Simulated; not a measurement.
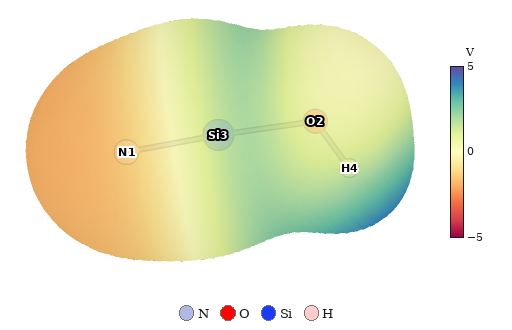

*HNOSi (SMILES N#[Si]O). The molecular electrostatic potential painted on the density surface at 0.002 e/bohr³, seen across its widest extent; red is negative and blue positive.*

Geometry: B3LYP/6-31G*.

The calculation used isolated molecule in a Gaussian basis; Kohn-Sham density functional theory, functional PBE0.

```yaml
atoms:
  - { symbol: N, position_ang: [-2.6751, 1.3090, -2.3977] }
  - { symbol: O, position_ang: [-0.3413, -0.7951, -3.0606] }
  - { symbol: Si, position_ang: [-1.5117, 0.3007, -2.7027] }
  - { symbol: H, position_ang: [-0.5945, -1.5567, -3.6083] }
```

Question: Describe the electrostatic potential map.

Answer: The most negative region (about −1.9 V) lies over N1, the most positive (about +4.0 V) over H4. N1 is a likely acceptor of a hydrogen bond.

Question: How polar is the molecule by this calculation?

Answer: Its dipole moment is 5.20 D.

Cost: the run behind this (4 atoms in its input) took 5.4 s of wall time on one thread of Intel Xeon at 2.5 GHz (Skylake/Cascade Lake). The host was shared, so the time is rough. The program was a development build.
